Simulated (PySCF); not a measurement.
# C₄H₅BS₂: excited-state calculation

The run: excited-state calculation of C₄H₅BS₂. Method and program: TDA wB97X-D/pcSseg-0, vertical, gas phase, core orbitals frozen in the response (PySCF 2.14.0).

The geometry comes from this level: GFN2-xTB. It belongs to a series of runs on one base structure; here: wB97X-D/pcSseg-0; 3 states, TDA; guess vsap.

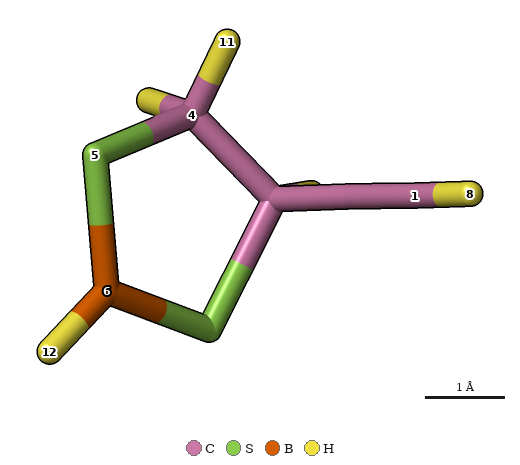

The structure as given in the input (stick view, seen at a tilt; atoms are numbered from 1 in the order of the input).

Input file:
```
{"job": {"kind": "uv", "xc": "wB97X-D", "basis": "pcSseg-0", "nstates": 3, "ntriplets": 2, "tda": true, "scf": {"guess": "vsap"}}, "charge": 0, "multiplicity": 1}
C      1.401928    -2.121393    -0.115285
C      1.037579    -0.995862    -0.298076
C      0.520914     0.339989    -0.479152
C      0.348834     1.068561     0.844219
S     -1.213113     0.551387     1.669422
B     -2.091977     0.183401     0.174718
S     -1.141305     0.222344    -1.322092
H      1.756101    -3.097658     0.031625
H      1.164716     0.905338    -1.158064
H      0.279400     2.146836     0.692729
H      1.168147     0.846193     1.526675
H     -3.230027    -0.049823     0.171973
```

The first line tells a small driver script what to run in PySCF; the rest is the geometry in Å.

Hardware: 1 CPU thread, shared host.

Command:
```bash
OMP_NUM_THREADS=1 python <driver script> task.json out
```

The program's output:
```
final grid: 106392 points
cycle   1  E = -973.7974178905  dE = -1.949e-01  |g| = 2.229e+00  |ddm| = 7.062e+00
cycle   2  E = -973.0104843423  dE =  7.869e-01  |g| = 2.936e+00  |ddm| = 7.244e+00
cycle   3  E = -975.2505995686  dE = -2.240e+00  |g| = 1.973e-01  |ddm| = 4.428e+00
cycle   4  E = -975.2571809730  dE = -6.581e-03  |g| = 1.459e-01  |ddm| = 5.048e-01
cycle   5  E = -975.2629303333  dE = -5.749e-03  |g| = 2.182e-02  |ddm| = 1.776e-01
cycle   6  E = -975.2630684389  dE = -1.381e-04  |g| = 6.105e-03  |ddm| = 4.538e-02
cycle   7  E = -975.2630859557  dE = -1.752e-05  |g| = 1.935e-03  |ddm| = 1.814e-02
cycle   8  E = -975.2630876948  dE = -1.739e-06  |g| = 4.394e-04  |ddm| = 6.528e-03
cycle   9  E = -975.2630878538  dE = -1.590e-07  |g| = 1.004e-04  |ddm| = 2.261e-03
cycle  10  E = -975.2630878620  dE = -8.210e-09  |g| = 4.165e-05  |ddm| = 3.781e-04
cycle  11  E = -975.2630878630  dE = -9.923e-10  |g| = 1.315e-05  |ddm| = 1.370e-04
converged SCF energy = -975.2630878630

Static polarisability (au): isotropic 70.544, principal 61.700 68.338 81.595

Singlet excitations
state   eV       nm        f      main configurations
  1   5.6474    219.5   0.06514   H->L 0.77, H->L+1 0.17
  2   6.0608    204.6   0.06064   H->L+1 0.73, H->L 0.16
  3   6.4879    191.1   0.00383   H-2->L 0.36, H-1->L 0.22, H-2->L+1 0.14

Triplet excitations (Tamm-Dancoff, eV): 4.6921 5.3305
```

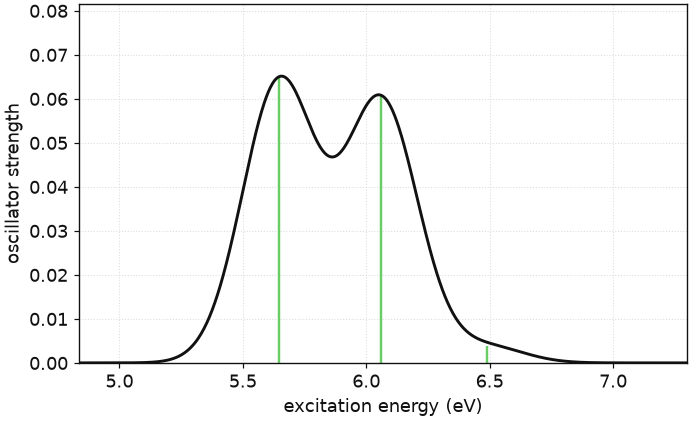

Computed excitations as sticks (degenerate states added up, dark ones marked on the axis), with a Gaussian envelope of 0.35 eV full width at half maximum, scaled to the tallest. Of the 3 states the lowest lies at 5.65 eV (f = 0.065); the strongest line is at 5.65 eV, or 220 nm (f = 0.065).

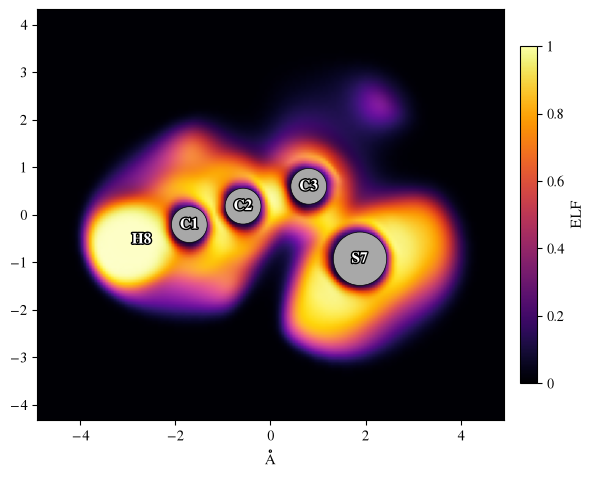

ELF on the plane of atoms C2, C3 and S7. Grey discs, where drawn, cover atomic cores. Atoms in the plane: C, S and H. C–C (1.20 Å): the ELF peaks at about 0.90 between the atoms; a multiple bond by its length, whose ELF region spreads away from the axis. C–H (1.05 Å): the ELF climbs to about 1 towards the hydrogen, as it does in any bond to H (a covalent bond by its length).

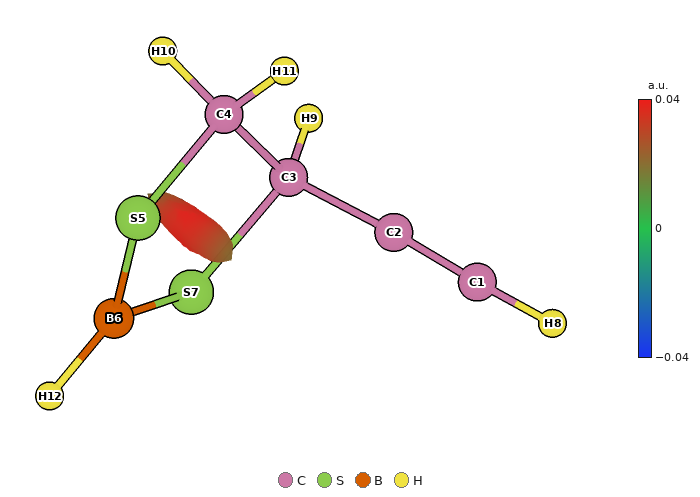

Non-covalent interaction (NCI) plot: the surface where the reduced density gradient is 0.4, for densities under 0.05 a.u., coloured by sign(λ₂)ρ; seen face on.

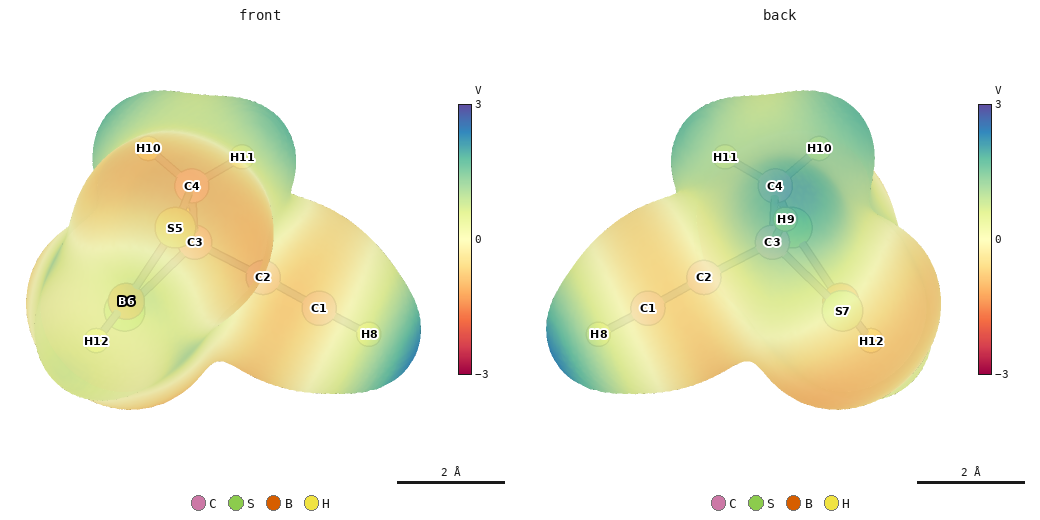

The molecular electrostatic potential painted on the density surface at 0.004 e/bohr³, seen at a tilt and from behind; red is negative and blue positive. Its dipole moment is 2.06 D.

Key numbers:

- outcome: converged
- total energy: −975.263088 hartree
- HOMO: −9.17 eV
- LUMO: 0.80 eV
- dipole moment: 2.06 D
- mean polarisability: 70.54 a.u.
- lowest singlet excitation: 5.65 eV
- wall time: 19 s
- peak memory: 0.48 GiB

Remarks:

Settings chosen away from the usual ones: wB97X-D/pcSseg-0; 3 states, TDA; guess vsap.

Hardware: one thread of Arm Neoverse N1. The machine was shared with other jobs.
